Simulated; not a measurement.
## Single-point calculation of Ca₃CS

The run: single-point calculation of Ca₃CS (Pm-3m, 5 atoms in the cell). Method and program: DFT PBEsol, scalar-relativistic, plane waves, PAW, no spin polarisation.

Figures and captions count atoms from 1; the log counts them from 0 in places.

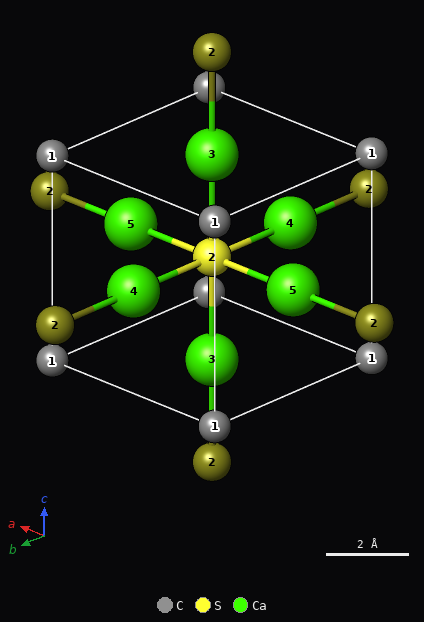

**Figure 1.** The structure (ball-and-stick view of the cell of the calculation, seen at an oblique angle; neighbours outside the cell are drawn fainter; atoms are numbered from 1 in the order of the input). An atom can appear more than once, as a periodic image.

The input:
```yaml
crystal:
  lattice:
    - [5.5728363084, 0.0, 0.0]
    - [0.0, 5.5728363084, 0.0]
    - [0.0, 0.0, 5.5728363084]
  atoms:
    - { symbol: C, position: [0.0, 0.0, 0.0] }
    - { symbol: S, position: [0.5, 0.5, 0.5] }
    - { symbol: Ca, position: [0.5, 0.5, 0.0] }
    - { symbol: Ca, position: [0.5, 0.0, 0.5] }
    - { symbol: Ca, position: [0.0, 0.5, 0.5] }
basis:
  ecutwfc: 420
kpoints:
  mp_grid: { grid: [4, 4, 4] }
hamiltonian:
  xc: pbesol
scf:
  occupations: { method: gaussian, width: 0.05 }
output:
  forces: true
  stress: true
  eigenvalues: true
```

Run on 1 thread of Arm Neoverse N1, 54 GiB of memory available, shared host.

Launch command:
```bash
dft run input.yaml --threads 1 --pin off --max-ram 1228MiB --backend cpu --events-out ev --progress --plain --runs-dir out
```

The program's output:
```
Engine: dft, aarch64-unknown-linux-gnu
Pseudopotentials: kind: paw
Pseudopotential: C, paw, valence charge 4, recommended cutoff 420 eV (normal), C.paw
Pseudopotential: S, paw, valence charge 6, recommended cutoff 420 eV (normal), S.paw
Pseudopotential: Ca, paw, valence charge 10, recommended cutoff 420 eV (normal), Ca.paw
Functional definition: PBEsol
  exchange = pbesol_x
  correlation = pbesol_c
Crystal: 5 atoms, lattice volume = 173.073 Å³
Basis set: ecut = 420 eV, 3407 PW (Γ), exchange–correlation on 80×80×80 points (8 copies of the dense FFT grid, shifted against one another)
Bands: 25, of which v1, the nominal top of the filled ones, is band 20 counted from 1 (19 counted from 0)
Symmetry: 48 space group operations
Space group: Pm-3m (ITA 221), of the structure as read, at distance tolerance 5.6e-5 Å
k-points: 10 of 64
Non-local potential: C, projectors of the file, l = 0: 2, l = 1: 2, l = 2: 1
Non-local potential: S, projectors of the file, l = 0: 2, l = 1: 2, l = 2: 2
Non-local potential: Ca, projectors of the file, l = 0: 3, l = 1: 2, l = 2: 2
PAW form: soft (Blöchl's): semilocal exchange-correlation on the pseudo side does not see the compensation charge
PAW frozen core: C, regenerated for the run's functional, and the local potential with it (the file was generated under x = pbe(κ = 0.804, μ = 0.2195149727645171), c = pbe(β = 0.06672455060314922))
PAW frozen core: S, regenerated for the run's functional, and the local potential with it (the file was generated under x = pbe(κ = 0.804, μ = 0.2195149727645171), c = pbe(β = 0.06672455060314922))
PAW frozen core: Ca, regenerated for the run's functional, and the local potential with it (the file was generated under x = pbe(κ = 0.804, μ = 0.2195149727645171), c = pbe(β = 0.06672455060314922))
PAW one-centre angular grid: C, 110 points (default); XC on 64 Gauss nodes
PAW one-centre angular grid: S, 110 points (default); XC on 64 Gauss nodes
PAW one-centre angular grid: Ca, 110 points (default); XC on 64 Gauss nodes
Initial density: superposition of atomic densities (neutral atoms: chi_scale 0, normalization atom), corrected by the library's trained network
Initial wavefunctions: pseudopotential atomic-orbital guess
Functional: x = pbesol(κ = 0.804, μ = 0.12345679012345678), c = pbesol(β = 0.046)
SCF iter   1: F=—  HF=-6510.894522 eV  |F-HF|=—  |Δ(HF+E_count)|=         —  Δρ=9.50e-3  dr2=6.03e-1  ethr=1.77e-3  ⟨swp⟩=9.7  Hψ=1446  notcnv=0
preconditioner: auto → Resta (q_TF=auto, 2.137 Å⁻¹)  ε∞=6.3  [insulator: Δε(μ)=0.249 eV  Ē_g=4.595 eV  σ=0.050 eV  W_gap=0.73  n_scr=26 (ndim 8)  ℏωp=10.6 eV  f_vac=0.000  D(μ)=2.36/eV (n_scr^D=6)  ε∞_Penn≈6.3]
SCF iter   2: F=—  HF=-6510.844137 eV  |F-HF|=—  |Δ(HF+E_count)|=   5.04e-2  Δρ=2.73e-3  dr2=2.23e-2  ethr=1.51e-3  ⟨swp⟩=2.1  Hψ=369  notcnv=0  defer=8
SCF iter   3: F=—  HF=-6510.839824 eV  |F-HF|=—  |Δ(HF+E_count)|=   4.31e-3  Δρ=1.33e-3  dr2=7.17e-3  ethr=5.59e-5  ⟨swp⟩=2.0  Hψ=286  notcnv=0  defer=8
SCF iter   4: F=—  HF=-6510.837425 eV  |F-HF|=—  |Δ(HF+E_count)|=   2.40e-3  Δρ=2.55e-4  dr2=3.74e-4  ethr=1.79e-5  ⟨swp⟩=2.0  Hψ=314  notcnv=0  defer=8
SCF iter   5: F=—  HF=-6510.837352 eV  |F-HF|=—  |Δ(HF+E_count)|=   7.27e-5  Δρ=7.86e-5  dr2=2.31e-5  ethr=9.35e-7  ⟨swp⟩=2.0  Hψ=271  notcnv=0  defer=8
SCF iter   6: F=—  HF=-6510.837453 eV  |F-HF|=—  |Δ(HF+E_count)|=   1.01e-4  Δρ=1.24e-5  dr2=3.99e-7  ethr=5.77e-8  ⟨swp⟩=2.6  Hψ=378  notcnv=0  defer=8
SCF iter   7: F=-6510.837453 eV  HF=-6510.837453 eV  |F-HF|=1.43e-8  |Δ(HF+E_count)|=   1.06e-7  Δρ=4.60e-6  dr2=3.53e-8  ethr=2.50e-10  ⟨swp⟩=11.0  Hψ=1274  notcnv=0
SCF 1 converged in 7 iterations: F = -6510.837453 eV  dr2 = 3.53e-8
  greatest PAW one-centre occupation: 0.996 electrons in one spin orbital (limit 2), on the Ca atom at site 4 (counted from 0), in its partial waves of l = 0
```

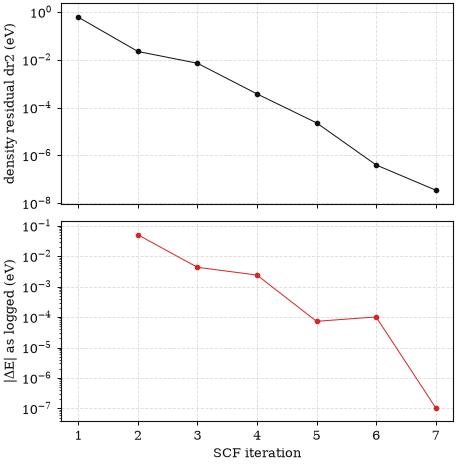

**Figure 2.** Convergence of the self-consistent field: density residual dr2 and size of the energy change against the SCF iteration. The residual falls at every step.

```
SCF converged after 7 iterations
Free energy (F): -6510.837453 eV
Harris-Foulkes:  -6510.837453 eV  (|F-HF|=1.43e-8)
Internal energy: -6510.835043 eV  (E = F + TS)
E sigma→0 (E₀):  -6510.836248 eV
Entropy (-TS):   -0.002411 eV (-0.482 meV/atom)
Fermi energy:    4.291571 eV
--- Per-component energies (eV) ---
  E_band       = -579.206410
  E_kinetic    = 1003.828713
  E_local      = -3052.343939  (includes V_loc(G=0)·N_el)
  E_nonlocal   = 249.150800
  E_hartree    = 1034.126041
  E_xc         = -541.726966
  E_vxc        = -644.860085  (∫ρ·V_xc dr)
  E_paw        = -3187.478680  (= ΣΔE_a)
  E_vpaw       = -203.230526  (= ΣTr[D̂ρ^β])
  E_aug_tail   = -0.000014  (compensation charges beyond the density's cutoff)
  E_ewald      = -2016.830429
  E_core_change = 0.439433  (= ΣΔE_core)
  E_smearing   = -0.002411  (= −TS)
  E_closure    = 0.000000  (closes the sum)
  Σ components = -6510.837453   (vs F -6510.837453, Δ=0.00e0)
--- Forces (eV/Å), atoms counted from 1 ---
  atom   1  C     -0.00000000     0.00000000     0.00000000
  atom   2  S      0.00000000     0.00000000    -0.00000000
  atom   3  Ca    -0.00000000    -0.00000000     0.00000000
  atom   4  Ca     0.00000000    -0.00000000     0.00000000
  atom   5  Ca     0.00000000     0.00000000     0.00000000
  max |Σ_I F_I| component: 5.51e-29 eV/Å
--- Stress (GPa, compression-positive) ---
       -6.158022       0.000000       0.000000
        0.000000      -6.158022       0.000000
        0.000000       0.000000      -6.158022
  P = ⅓ Tr σ = -6.1580 GPa (-61.580 kbar)
--- Band table (eV; the first three rows and the last of 10) ---
  k-point 0: bands = ["-38.0208", "-38.0073", "-38.0073", "-19.1430", "-19.1430", "-19.1430", "-19.0691", "-19.0691", "-19.0691", "-19.0454", "-19.0454", "-19.0454", "-9.8338", "-3.3971", "-0.0056", "-0.0056", "-0.0056", "3.0981", "4.4396", "4.4396", "4.4396", "4.6519", "4.6519", "4.6519", "4.7507"]
  k-point 1: bands = ["-38.0191", "-38.0090", "-38.0073", "-19.1361", "-19.1361", "-19.1348", "-19.0714", "-19.0714", "-19.0695", "-19.0615", "-19.0500", "-19.0500", "-9.7600", "-3.3785", "-0.4564", "-0.0454", "-0.0454", "2.8953", "4.1195", "4.1195", "4.3068", "4.7288", "5.0636", "5.2716", "5.2716"]
  k-point 2: bands = ["-38.0163", "-38.0117", "-38.0073", "-19.1276", "-19.1276", "-19.1204", "-19.0837", "-19.0757", "-19.0757", "-19.0699", "-19.0541", "-19.0541", "-9.6839", "-3.3611", "-0.8386", "-0.0839", "-0.0839", "2.6572", "3.9922", "3.9922", "4.5894", "4.8162", "5.6107", "5.8603", "5.8603"]
  k-point 9: bands = ["-38.0117", "-38.0117", "-38.0117", "-19.2490", "-19.1117", "-19.1117", "-19.1117", "-19.0538", "-19.0538", "-19.0411", "-19.0411", "-19.0411", "-9.3844", "-3.3023", "-0.9951", "-0.9951", "-0.9951", "3.5654", "3.5654", "3.5654", "5.4633", "5.4633", "5.4633", "5.6700", "6.2471"]
```

Summary:

- outcome: converged
- space group (tolerance 0.01 Å): Pm-3m (221)
- electrons treated: 40
- free energy: −6510.8375 eV
- Fermi energy: 4.292 eV
- gap on the k-point mesh: none (metallic)
- pressure: −6.16 GPa
- largest force (length of the vector): under 0.001 eV/Å
- wall time: 6.1 s
- peak memory: 0.37 GiB

The cell is under a tension of 6.2 GPa at this level, so it is not at its equilibrium volume.
